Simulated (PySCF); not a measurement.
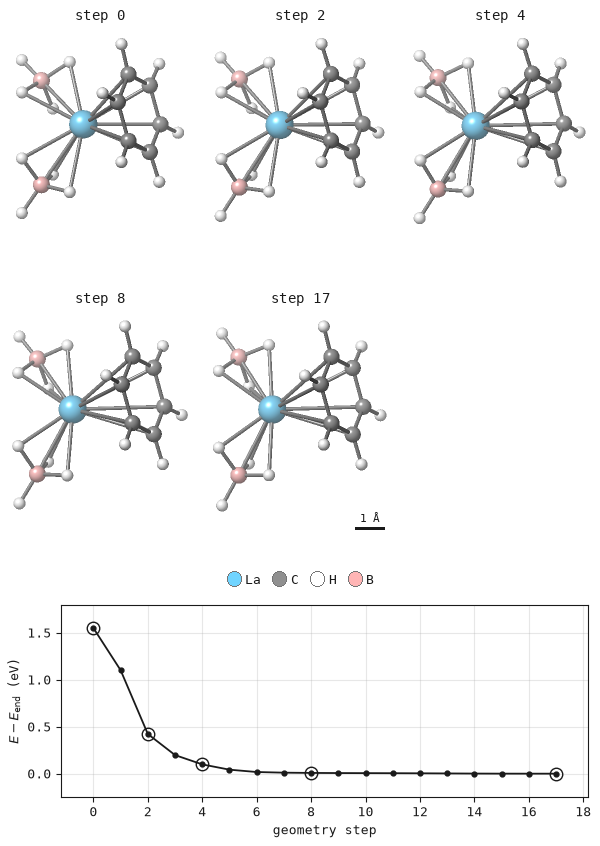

Frames of a relaxation of C₆H₁₄B₂La (charge +1), marked on the history of the run. Style: ball-and-stick. Shown at a tilt.

All numbers below come from RKS B3LYP, La lcecp-1-SVP with ECP46, C def2-SVP, H def2-SVP, B def2-SVP; non-relativistic Hamiltonian with scalar-relativistic core potentials; density fitting (PySCF). (symmetry kept (C2v))

Describe the path.

The La atom moves most after the best rigid fit: 0.45 Å. By element the largest moves are La 0.45 Å, H 0.35 Å, B 0.28 Å, C 0.12 Å. Some distances before and after: C–La 2.680 → 3.175 Å, H–La 2.453 → 2.333 Å, H–La 2.453 → 2.392 Å, B–H 1.250 → 1.264 Å. Bond angles that change, for instance: La–C–H 124.4° → 117.6°, H–B–H 109.5° → 103.3°, La–B–H 70.6° → 65.1°. Over 17 geometry steps the energy falls by 1.551 eV. The largest force component goes from 6.9 to 0.0089 eV/Å. Cost: 3.8 min on 4 threads of Arm Neoverse V2, on a shared host, peak memory 3.2 GiB. From step 0 to 2: the La atom moves most (0.15 Å), energy −1.128 eV. From step 2 to 4: the La atom moves most (0.16 Å), energy −0.323 eV. From step 4 to 8: La and H atoms move most (0.12 Å), energy −0.091 eV. From step 8 to 17: H atoms move most (0.14 Å), energy −0.008 eV.

```tsv
step	E − E(0), eV	largest force component, eV/Å
0	0.0000	6.9292
1	-0.4491	5.6476
2	-1.1283	2.8980
3	-1.3527	1.3901
4	-1.4518	0.4817
5	-1.5080	0.1302
6	-1.5329	0.2265
7	-1.5398	0.1793
8	-1.5426	0.0723
9	-1.5440	0.0332
10	-1.5448	0.0881
11	-1.5456	0.1128
12	-1.5466	0.1060
13	-1.5480	0.0652
14	-1.5495	0.0243
15	-1.5503	0.0200
16	-1.5505	0.0154
17	-1.5505	0.0089
```
